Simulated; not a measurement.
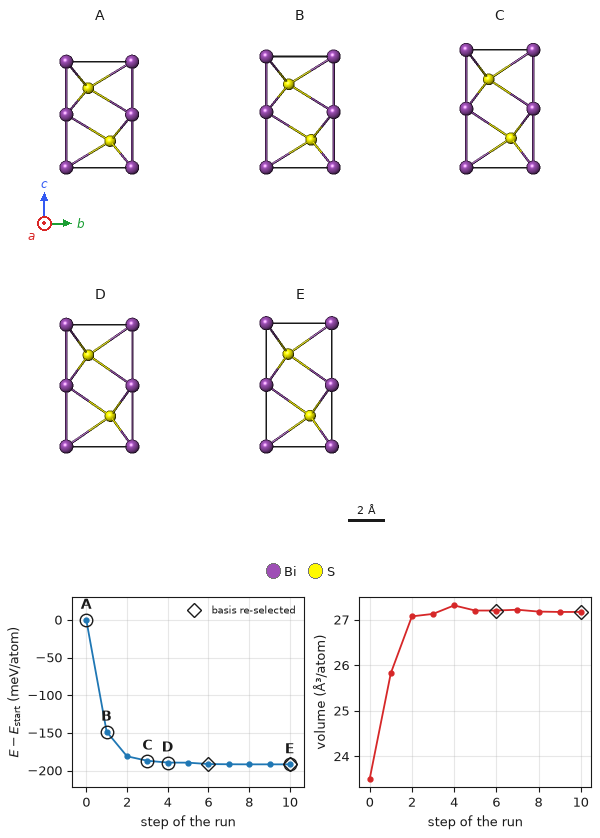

Frames of a relaxation of solid BiS (built on the NiAs type), marked on the history of the run. The picture is a ball-and-stick view of the cell of the calculation, seen along the a axis.

These are results of DFT PBE, scalar-relativistic, plane waves, PAW, not measurements. Set-up: plane-wave cutoff 420 eV; k-point mesh 10 × 10 × 6; occupations gaussian; smearing width 0.05 eV; no spin polarisation; cell and atoms relaxed; force threshold 0.01 eV/Å; at most 60 steps.

Describe the path.

Answer. The energy falls by 192 meV per atom in 8 accepted moves (10 points after the start). All forces vanish by symmetry, so only the cell relaxes. Pressure: 14.05 GPa at the start and 0.00 GPa at the end. At 2 points the geometry stayed and the basis and grid were re-selected for the new cell (energy shift of 1.8 meV per atom at most each time). The atoms keep their places relative to the cell (all moves are under 0.005 Å). Cell: a = b 4.271 → 4.253 Å (−0.4 %), c 5.952 → 6.938 Å (+16.6 %). Volume +15.6 %. Some distances before and after: Bi–Bi 2.976 → 3.469 Å, Bi–S 2.880 → 3.006 Å. Among the angles between lasting bonds that change: Bi–S–Bi 62.2° → 70.5°, S–Bi–S 84.3° → 90.0°, Bi–S–Bi 95.7° → 90.0°. The space group stays P6_3/mmc (No. 194). From step 0 to 1: volume +9.9 %, energy −148 meV per atom. From step 1 to 3: volume +5.0 %, energy −38.6 meV per atom. From step 3 to 4: volume +0.7 %, energy −2.4 meV per atom. From step 4 to 10: volume −0.5 %, energy −2.3 meV per atom.

```json
{"step": "0", "E − E(0), meV/atom": "0.00", "pressure, GPa": "14.05", "volume, Å³/atom": "23.506", "note": ""}
{"step": "1", "E − E(0), meV/atom": "-148.47", "pressure, GPa": "4.72", "volume, Å³/atom": "25.825", "note": ""}
{"step": "2", "E − E(0), meV/atom": "-181.12", "pressure, GPa": "1.05", "volume, Å³/atom": "27.074", "note": ""}
{"step": "3", "E − E(0), meV/atom": "-187.05", "pressure, GPa": "0.64", "volume, Å³/atom": "27.128", "note": ""}
{"step": "4", "E − E(0), meV/atom": "-189.47", "pressure, GPa": "-0.25", "volume, Å³/atom": "27.314", "note": ""}
{"step": "5", "E − E(0), meV/atom": "-189.59", "pressure, GPa": "0.03", "volume, Å³/atom": "27.202", "note": ""}
{"step": "6", "E − E(0), meV/atom": "-191.42", "pressure, GPa": "0.15", "volume, Å³/atom": "27.202", "note": "same geometry, new basis"}
{"step": "7", "E − E(0), meV/atom": "-191.70", "pressure, GPa": "0.01", "volume, Å³/atom": "27.220", "note": ""}
{"step": "8", "E − E(0), meV/atom": "-191.81", "pressure, GPa": "-0.04", "volume, Å³/atom": "27.179", "note": ""}
{"step": "9", "E − E(0), meV/atom": "-191.82", "pressure, GPa": "0.00", "volume, Å³/atom": "27.171", "note": ""}
{"step": "10", "E − E(0), meV/atom": "-191.82", "pressure, GPa": "0.00", "volume, Å³/atom": "27.171", "note": "same geometry, new basis"}
```

The PBE cell relaxation behind this (4 atoms in its input) took 37 s (wall time) on 2 threads of Arm Neoverse V2, with a peak memory of 0.45 GiB. The command was `dft run input.yaml --threads 2 --pin off --max-ram 2662MiB --backend cpu --events-out ev --progress --plain --runs-dir out`. The host was shared with other jobs. The program was a development build.
